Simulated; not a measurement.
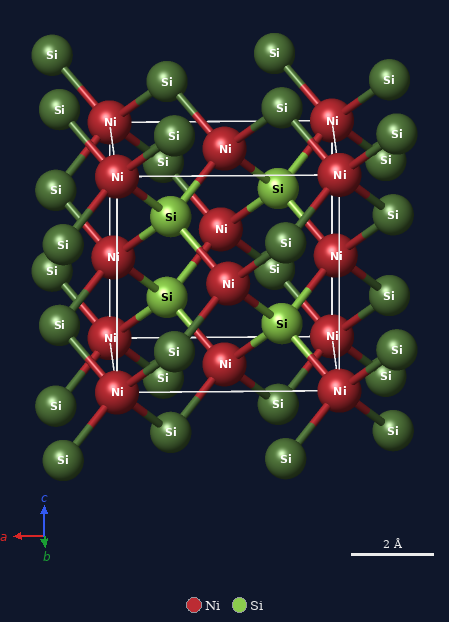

The structure as given in the input (ball-and-stick view of the cell 4 times as large as that of the calculation, set on its symmetry axes, seen at an oblique angle; neighbours outside the cell are drawn fainter). Near neighbours in the crystal (not all of them lie inside the picture): Ni has 4 Si at 2.37 Å; Si has 4 Ni at 2.37 Å.

# Run report: NiSi, single-point calculation

NiSi (F-43m, 2 atoms in the cell), computed with DFT PBE, scalar-relativistic, plane waves, PAW, spin-polarised.

The structure was built on a prototype by a generator; it need not be a known phase. It belongs to a series of runs on one base structure; here: volume fm: 1.2 V/V0.

## The input
```yaml
crystal:
  lattice:
    - [0.0, 2.7359406578, 2.7359406578]
    - [2.7359406578, 0.0, 2.7359406578]
    - [2.7359406578, 2.7359406578, 0.0]
  atoms:
    - { symbol: Ni, position: [0.0, 0.0, 0.0], spin: 2.5 }
    - { symbol: Si, position: [0.25, 0.25, 0.25] }
basis:
  ecutwfc: 420
kpoints:
  mp_grid: { grid: [14, 14, 14] }
hamiltonian:
  xc: pbe
scf:
  occupations: { method: gaussian, width: 0.1 }
  lower_state_search: "off"
output:
  forces: true
  stress: true
  eigenvalues: true
  populations: true
  write_density: true
  write_potential: true
  elf: true
  volumetric_format: npy
magnetization:
  spin_polarized: true
```

Run as:
```bash
dft run input.yaml --threads 1 --pin off --max-ram 2560MiB --backend cpu --events-out ev --progress --plain --runs-dir out
```

## Output
```
Engine: dft, aarch64-unknown-linux-gnu
Pseudopotentials: kind: paw
Pseudopotential: Ni, paw, valence charge 18, recommended cutoff 420 eV (normal), Ni.paw
Pseudopotential: Si, paw, valence charge 4, recommended cutoff 420 eV (normal), Si.paw
Functional definition: PBE
  parameter kappa = 0.804
  parameter beta = 0.06672455060314922
  exchange = pbe_x(kappa = kappa, mu = beta*pi^2/3)
  correlation = pbe_c(beta = beta)
Crystal: 2 atoms, lattice volume = 40.959 Å³
Basis set: ecut = 420 eV, 821 PW (Γ), exchange–correlation on 54×54×54 points (8 copies of the dense FFT grid, shifted against one another)
Bands: 17, of which v1, the nominal top of the filled ones, is band 11 counted from 1 (10 counted from 0)
Symmetry: 24 space group operations
Space group: F-43m (ITA 216), of the structure as read, at distance tolerance 3.4e-5 Å
Magnetic group: BNS 216.74 (UNI 1576), of the structure as read, at distance tolerance 3.4e-5 Å
k-points: 104 of 2744 (time reversal used)
Non-local potential: Ni, projectors of the file, l = 0: 3, l = 1: 2, l = 2: 3, l = 3: 1
Non-local potential: Si, projectors of the file, l = 0: 2, l = 1: 2, l = 2: 2
PAW form: soft (Blöchl's): semilocal exchange-correlation on the pseudo side does not see the compensation charge
PAW one-centre angular grid: Ni, 590 points (default); XC on 64 Gauss nodes
PAW one-centre angular grid: Si, 110 points (default); XC on 64 Gauss nodes
Initial density: superposition of atomic densities (chi_scale 0.1, normalization cell)
Starting moments: Σ|m| = 2.5 μB on 1 of 2 sites
Initial wavefunctions: pseudopotential atomic-orbital guess
Functional: x = pbe(κ = 0.804, μ = 0.2195149727645171), c = pbe(β = 0.06672455060314922)
SCF iter   1: F=—  HF=-6474.678836 eV  |F-HF|=—  |Δ(HF+E_count)|=         —  Δρ=2.13e-1 (↑7.41e-2 ↓2.13e-1)  dr2=7.48e0  dr2_m=7.60e0  M=0.337 μB ∫|m|=0.507 μB  β_m=0.30  ethr=3.10e-3  ⟨swp⟩=5.4  Hψ=17409  notcnv=0
preconditioner: auto → Kerker (q_TF=auto, 2.460 Å⁻¹)  [metal: Δε(μ)=0.017 eV  Ē_g=9.670 eV  σ=0.100 eV  W_gap=0.10  n_scr=14 (ndim 8)  ℏωp=21.7 eV  f_vac=0.000  D(μ)=1.10/eV (n_scr^D=8)]
spin=Collinear: Kerker preconditioning applied to the charge; magnetization (m = ρ↑ − ρ↓) channel mixes plain (no charge-response kernel on spin).
SCF iter   2: F=—  HF=-6474.589559 eV  |F-HF|=—  |Δ(HF+E_count)|=   8.93e-2  Δρ=1.15e-1 (↑1.15e-1 ↓4.14e-2)  dr2=1.54e0  dr2_m=2.10e0  M=0.617 μB ∫|m|=0.896 μB  β_m=0.30  ethr=3.10e-3  ⟨swp⟩=3.0  Hψ=9157  notcnv=0  defer=278
SCF iter   3: F=—  HF=-6474.572919 eV  |F-HF|=—  |Δ(HF+E_count)|=   1.66e-2  Δρ=9.64e-2 (↑6.00e-2 ↓9.64e-2)  dr2=9.33e-1  dr2_m=2.25e0  M=0.306 μB ∫|m|=0.563 μB  β_m=0.30  ethr=3.10e-3  ⟨swp⟩=2.2  Hψ=7447  notcnv=0  defer=257
SCF iter   4: F=—  HF=-6474.899084 eV  |F-HF|=—  |Δ(HF+E_count)|=   3.26e-1  Δρ=9.76e-2 (↑9.76e-2 ↓2.95e-2)  dr2=5.17e0  dr2_m=4.77e-1  M=0.568 μB ∫|m|=0.820 μB  β_m=0.30  ethr=3.10e-3  ⟨swp⟩=3.0  Hψ=6704  notcnv=0  defer=258
SCF iter   5: F=—  HF=-6474.606715 eV  |F-HF|=—  |Δ(HF+E_count)|=   2.92e-1  Δρ=4.95e-2 (↑4.64e-2 ↓4.95e-2)  dr2=1.23e-2  dr2_m=8.63e-1  M=0.263 μB ∫|m|=0.522 μB  β_m=0.30  ethr=3.10e-3  ⟨swp⟩=2.6  Hψ=6821  notcnv=0  defer=248
SCF iter   6: F=—  HF=-6474.670759 eV  |F-HF|=—  |Δ(HF+E_count)|=   6.40e-2  Δρ=4.68e-2 (↑4.68e-2 ↓2.67e-2)  dr2=1.44e-1  dr2_m=5.04e-1  M=0.238 μB ∫|m|=0.484 μB  β_m=0.30  ethr=5.59e-5  ⟨swp⟩=2.4  Hψ=7438  notcnv=0  defer=260
SCF iter   7: F=—  HF=-6474.692570 eV  |F-HF|=—  |Δ(HF+E_count)|=   2.18e-2  Δρ=3.90e-2 (↑2.66e-2 ↓3.90e-2)  dr2=4.96e-2  dr2_m=4.03e-1  M=0.169 μB ∫|m|=0.382 μB  β_m=0.30  ethr=5.59e-5  ⟨swp⟩=2.5  Hψ=6289  notcnv=0  defer=260
SCF iter   8: F=—  HF=-6474.717679 eV  |F-HF|=—  |Δ(HF+E_count)|=   2.51e-2  Δρ=3.18e-2 (↑2.18e-2 ↓3.18e-2)  dr2=3.38e-2  dr2_m=2.69e-1  M=0.136 μB ∫|m|=0.327 μB  β_m=0.30  ethr=5.59e-5  ⟨swp⟩=1.3  Hψ=5220  notcnv=0  defer=248
SCF iter   9: F=—  HF=-6474.733188 eV  |F-HF|=—  |Δ(HF+E_count)|=   1.55e-2  Δρ=2.32e-2 (↑2.03e-2 ↓2.32e-2)  dr2=3.23e-3  dr2_m=1.78e-1  M=0.111 μB ∫|m|=0.284 μB  β_m=0.30  ethr=5.59e-5  ⟨swp⟩=1.6  Hψ=4063  notcnv=0  defer=248
SCF iter  10: F=—  HF=-6474.743221 eV  |F-HF|=—  |Δ(HF+E_count)|=   1.00e-2  Δρ=1.82e-2 (↑1.82e-2 ↓1.76e-2)  dr2=7.77e-5  dr2_m=1.20e-1  M=0.091 μB ∫|m|=0.245 μB  β_m=0.30  ethr=1.47e-5  ⟨swp⟩=1.5  Hψ=3806  notcnv=0  defer=248
Mixer restart at iter 10: flushing history
spin-set hold released at iteration 10 (site moments contracting): the magnetisation degrees of freedom join the quasi-Newton model from the next iteration; the mixer history was flushed
SCF iter  11: F=—  HF=-6474.750589 eV  |F-HF|=—  |Δ(HF+E_count)|=   7.37e-3  Δρ=1.49e-2 (↑1.49e-2 ↓1.48e-2)  dr2=1.78e-5  dr2_m=8.27e-2  M=0.074 μB ∫|m|=0.209 μB  β_m=0.45  ethr=3.53e-7  ⟨swp⟩=2.1  Hψ=5673  notcnv=0  defer=248
SCF iter  12: F=—  HF=-6474.766653 eV  |F-HF|=—  |Δ(HF+E_count)|=   1.61e-2  Δρ=8.06e-3 (↑8.06e-3 ↓1.68e-3)  dr2=1.17e-2  dr2_m=8.83e-3  M=0.023 μB ∫|m|=0.084 μB  β_m=0.41  ethr=8.07e-8  ⟨swp⟩=3.8  Hψ=8717  notcnv=0  defer=248
SCF iter  13: F=—  HF=-6474.767440 eV  |F-HF|=—  |Δ(HF+E_count)|=   7.88e-4  Δρ=6.28e-4 (↑6.28e-4 ↓6.11e-4)  dr2=8.91e-6  dr2_m=1.41e-4  M=-0.005 μB ∫|m|=0.025 μB  β_m=0.71  ethr=8.07e-8  ⟨swp⟩=3.0  Hψ=8416  notcnv=0  defer=264
SCF iter  14: F=—  HF=-6474.767714 eV  |F-HF|=—  |Δ(HF+E_count)|=   2.74e-4  Δρ=5.58e-4 (↑2.49e-4 ↓5.58e-4)  dr2=8.21e-5  dr2_m=4.27e-5  M=-0.002 μB ∫|m|=0.014 μB  β_m=0.85  ethr=4.05e-8  ⟨swp⟩=2.4  Hψ=5958  notcnv=0  defer=264
SCF iter  15: F=—  HF=-6474.767818 eV  |F-HF|=—  |Δ(HF+E_count)|=   1.03e-4  Δρ=4.09e-4 (↑2.70e-4 ↓4.09e-4)  dr2=1.34e-4  dr2_m=2.23e-6  M=-0.000 μB ∫|m|=0.003 μB  β_m=0.81  ethr=4.05e-8  ⟨swp⟩=2.5  Hψ=6108  notcnv=0  defer=264
SCF iter  16: F=—  HF=-6474.767808 eV  |F-HF|=—  |Δ(HF+E_count)|=   1.01e-5  Δρ=9.24e-5 (↑9.24e-5 ↓4.49e-5)  dr2=5.46e-6  dr2_m=2.31e-7  M=0.000 μB ∫|m|=0.001 μB  β_m=0.91  ethr=4.05e-8  ⟨swp⟩=2.0  Hψ=5344  notcnv=0  defer=264
SCF iter  17: F=—  HF=-6474.767807 eV  |F-HF|=—  |Δ(HF+E_count)|=   1.11e-7  Δρ=2.05e-5 (↑2.05e-5 ↓1.50e-5)  dr2=3.70e-7  dr2_m=5.39e-9  M=-0.000 μB ∫|m|=0.000 μB  β_m=0.95  ethr=2.48e-8  ⟨swp⟩=1.0  Hψ=3321  notcnv=0  defer=264
iter 18 did not close the SCF: its close was put off for a magnetic moment that had not settled (scf_convergence_deferred on its scf_iter line)
SCF iter  18: F=-6474.767807 eV  HF=-6474.767807 eV  |F-HF|=7.09e-10  |Δ(HF+E_count)|=   9.58e-9  Δρ=1.57e-6 (↑8.11e-7 ↓1.57e-6)  dr2=2.26e-9  dr2_m=1.15e-10  M=-0.000 μB ∫|m|=0.000 μB  β_m=0.98  ethr=4.55e-10  ⟨swp⟩=11.1  Hψ=23229  notcnv=0
SCF iter  19: F=-6474.767807 eV  HF=-6474.767807 eV  |F-HF|=7.28e-11  |Δ(HF+E_count)|=  3.93e-10  Δρ=3.43e-7 (↑3.43e-7 ↓2.39e-7)  dr2=1.64e-10  dr2_m=1.19e-11  M=-0.000 μB ∫|m|=0.000 μB  ethr=1.03e-11  ⟨swp⟩=4.7  Hψ=15500  notcnv=0
WARN: the starting moments were not kept: the SCF closed with an absolute magnetisation of 4.3e-6 μB, where they sum to 2.5 μB in size (1 site). That is at most 0.1 of that sum. Measured as dr2_m measures the in/out step, that magnetisation stands 1.6e-11 eV from none, at or under the dr2_threshold of 1.0e-7 eV: it is no larger than a step whose dr2_m would equal this threshold. The system may hold no moment; this SCF shows only that its start led to no more than that. To try another start: raise the starting moments (crystal.atoms[].spin, magnetization.per_species, magnetization.initial_magnetization, or on a non-collinear deck that types none of these the spinor_matrix: blocks that start its atoms; where the total moment is fixed, keep their sum and leave initial_magnetization as it is; typed ones take the place of any that the run laid by itself, positive ones on a crystal's lanthanoids without a Hubbard term where scf.initial_density.shell_occupations: [] is typed) or, if the notice of its spin-set hold's release reads "site moments contracting" or "site moments show no strong build", lengthen the hold (scf.mixing.spin_hold: { on: { confirm: 4 } }). Each may lead to a state that holds a moment. A second SCF, from the converged charge density, with the starting moments and any scf.initial_density.shell_occupations laid on it anew, would have followed, and was not run: the deck does not ask for one (magnetization.retry_lost_moments is false, the default). To let it run, set magnetization.retry_lost_moments: true and run the deck again, where that key's refused combinations let it; where memory then withholds it, that run's warning says so.
SCF 1 converged in 19 iterations: F = -6474.767807 eV  dr2 = 1.64e-10
  greatest PAW one-centre occupation: 1.001 electrons in one spin orbital (limit 2), on the Ni atom at site 0 (counted from 0), in its partial waves of l = 1
```

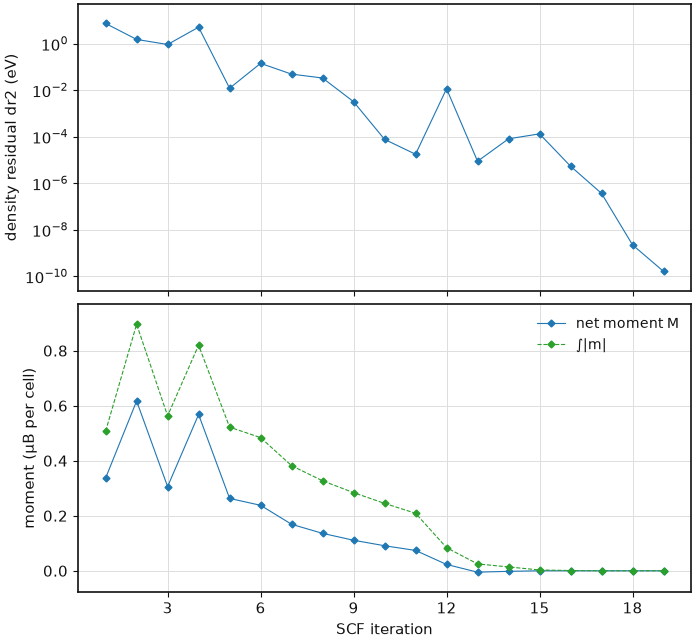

Convergence of the self-consistent field: density residual dr2 and magnetic moment against the SCF iteration. The residual falls unevenly and jumps up by a factor of two or more 4 times on the way down. The net moment goes from 0.3 to 0.0 μB per cell, and ∫|m| falls to zero.

```
SCF converged after 19 iterations
Magnetization: -0.0000 μB (11.0000 up, 11.0000 down)
Absolute magnetization: 0.0000 μB (∫|ρ↑−ρ↓|, with the PAW one-centre terms)
Spin contamination: 0.0000 ħ² per cell (⟨S²⟩ above its minimum at these occupations)
Per-site moments (μB) at R_I (Å): [(-2.162616767810693e-6, 0.9773750715718721), (7.139131903852715e-7, 0.9773750715718721)]
Free energy (F): -6474.767807 eV
Harris-Foulkes:  -6474.767807 eV  (|F-HF|=7.28e-11)
Internal energy: -6474.762041 eV  (E = F + TS)
E sigma→0 (E₀):  -6474.764924 eV
Entropy (-TS):   -0.005766 eV (-2.883 meV/atom)
Fermi energy:    6.626321 eV
--- Per-component energies (eV) ---
  E_band       = -478.600034
  E_kinetic    = 319.028361
  E_local      = -5168.574710  (includes V_loc(G=0)·N_el)
  E_nonlocal   = 663.438932
  E_hartree    = 2196.414414
  E_xc         = -136.889113
  E_vxc        = -151.806115  (∫ρ·V_xc dr)
  E_paw        = -2145.118631  (= ΣΔE_a)
  E_vpaw       = -533.515411  (= ΣTr[D̂ρ^β])
  E_aug_tail   = 0.000519  (compensation charges beyond the density's cutoff)
  E_ewald      = -2203.061814
  E_smearing   = -0.005766  (= −TS)
  E_closure    = 0.000000  (closes the sum)
  Σ components = -6474.767807   (vs F -6474.767807, Δ=0.00e0)
--- Forces (eV/Å), atoms counted from 1 ---
  atom   1  Ni    -0.00000000     0.00000000     0.00000000
  atom   2  Si    -0.00000000     0.00000000     0.00000000
  max |Σ_I F_I| component: 2.31e-16 eV/Å
--- Stress (GPa, compression-positive) ---
      -11.926065      -0.000000       0.000000
       -0.000000     -11.926065      -0.000000
        0.000000      -0.000000     -11.926065
  P = ⅓ Tr σ = -11.9261 GPa (-119.261 kbar)
--- Band table (eV; the first three rows and the last of 208) ---
  k-point 0 ↑: bands = ["-96.3929", "-56.7965", "-56.7965", "-56.7965", "-2.5966", "4.1776", "4.1776", "4.1776", "5.0680", "5.0680", "10.9525", "10.9525", "10.9525", "13.2167", "13.2167", "13.2167", "13.4223"]
  k-point 1 ↑: bands = ["-96.3929", "-56.7965", "-56.7965", "-56.7965", "-2.5331", "4.1475", "4.1896", "4.1896", "5.0644", "5.0644", "10.2886", "10.8065", "10.8065", "13.2172", "13.3989", "13.3989", "13.9326"]
  k-point 2 ↑: bands = ["-96.3929", "-56.7966", "-56.7965", "-56.7965", "-2.3458", "4.0577", "4.2216", "4.2216", "5.0575", "5.0575", "9.0737", "10.4783", "10.4783", "13.0611", "13.7924", "13.7924", "14.9233"]
  k-point 103 ↓: bands = ["-96.3929", "-56.7969", "-56.7968", "-56.7967", "0.1031", "3.5226", "4.0075", "4.6995", "5.0237", "5.3419", "5.5423", "5.9600", "6.8726", "13.7207", "14.3191", "15.9719", "16.0558"]
--- Löwdin populations: 2 sites ---
  site symbol       q [e]    m [muB]
     0     Ni     17.5921    -0.0000
     1     Si      4.2229     0.0000
  spilling = 0.008407 (of n_electrons = 22.000000)
```

## File populations.tsv
```
# site	symbol	l	j	q_up	q_dn
# orbitals = lowdin
# n_electrons = 22.000000
# spilling = 0.008407
0	Ni	0_3S	-	0.995575	0.995575
0	Ni	0_4S	-	0.351948	0.351948
0	Ni	1_3P	-	2.995576	2.995576
0	Ni	2_3D	-	4.452957	4.452959
1	Si	0_3S	-	0.823647	0.823647
1	Si	1_3P	-	1.287817	1.287815
```

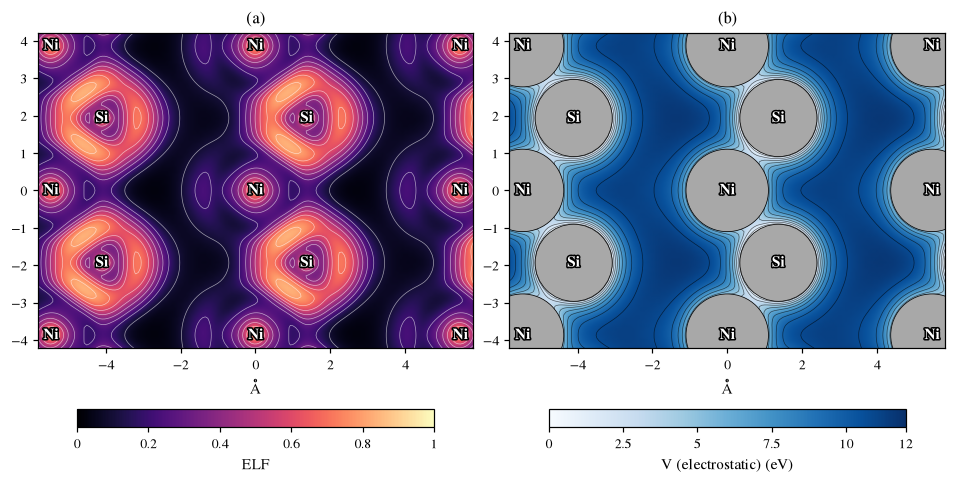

(a) electron localisation function; (b) electrostatic potential energy of an electron on the (101) plane of the conventional cell. Grey discs, where drawn, cover atomic cores. Atoms in the plane: Ni and Si. Si–Ni (2.37 Å): the ELF is about 0.60 at the midpoint. The strong features right at Ni lie inside the PAW spheres (semicore, d or f shells) and say nothing about bonding. Outside the cores the potential energy rises away from the atoms and is highest about 2.4 Å from the nearest atoms; outside the discs it spans about 11 eV, and its zero is arbitrary. Core electrons are frozen (PAW), so the fields are smoothed inside the atomic spheres.

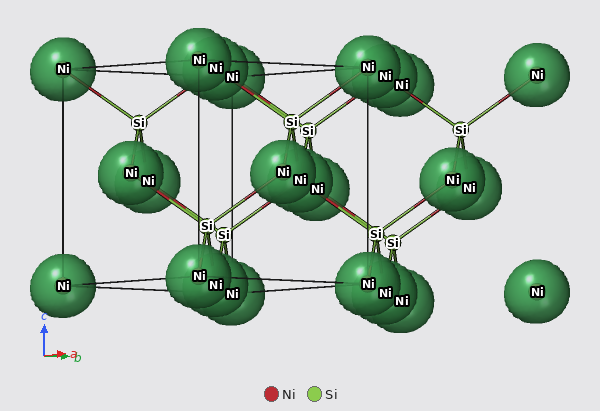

Isosurface of the valence charge density (pseudo) at 1 e/Å³ (green), seen at an oblique angle. Sticks mark near contacts. The outline is the cell set on symmetry axes. At this value the density breaks into separate islands; it holds about 65 % of the electrons treated as valence (semicore included). It is pinched off along the Si–Ni (2.37 Å) contacts. On the grid the lowest density along these lines, outside the cores, is 0.45 e/Å³ (Si–Ni, 2.37 Å).

## Results in brief

| quantity | value |
| --- | --- |
| outcome | converged |
| space group (tolerance 0.01 Å) | F-43m (216) |
| electrons treated | 22 |
| free energy | −6474.7678 eV |
| Fermi energy | 6.626 eV |
| gap on the k-point mesh | none (metallic) |
| net moment of the cell | 0.00 μB |
| integrated absolute moment | 0.00 μB |
| pressure | −11.93 GPa |
| largest force (length of the vector) | under 0.001 eV/Å |
| hardware | 1 thread of Arm Neoverse V2, 24 GiB of memory available, shared host |
| wall time | 31 s |
| peak memory | 0.42 GiB |

## Remarks

The program warns: some starting moments were not kept. The cell is under a tension of 11.9 GPa at this level, so it is not at its equilibrium volume.
